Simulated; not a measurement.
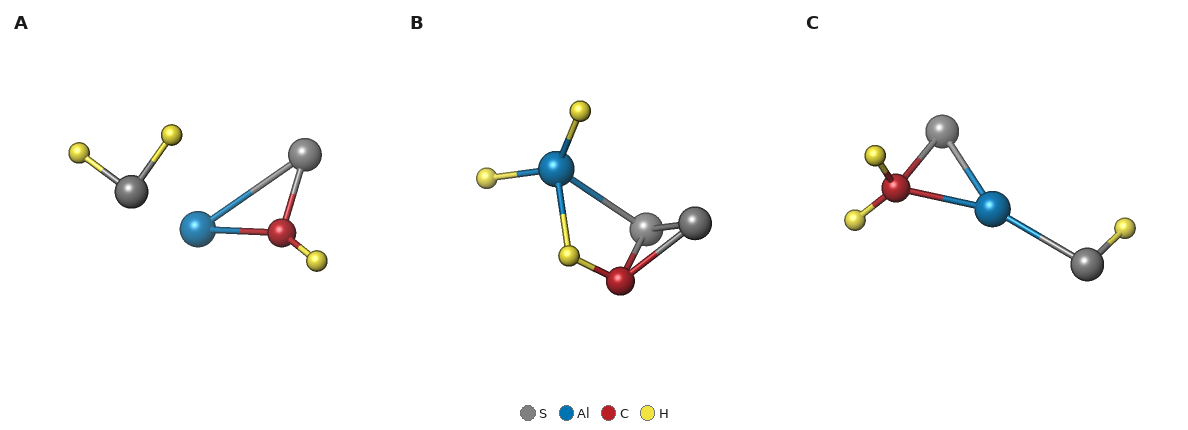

3 stationary structures of one formula. Geometries: PBE-D4/def2-SVP. Electronic energies: PBE-D4/def2-SVP, without zero-point energy. No frequency run is at hand to confirm each as a minimum. Each is one conformer, not always the lowest.

Question: Rank them by energy, lowest first.

Answer: C is lowest (Cs); A lies 2.531 eV above it (C1), B lies 3.953 eV above it (C1).

Run times: 3 timed runs behind this (inputs of 7 atoms) took 6.5 to 39 s of wall time each, on 2 threads of AMD EPYC 7B13 or AMD EPYC 9R45. The hosts were shared with other jobs. The program was a development build.
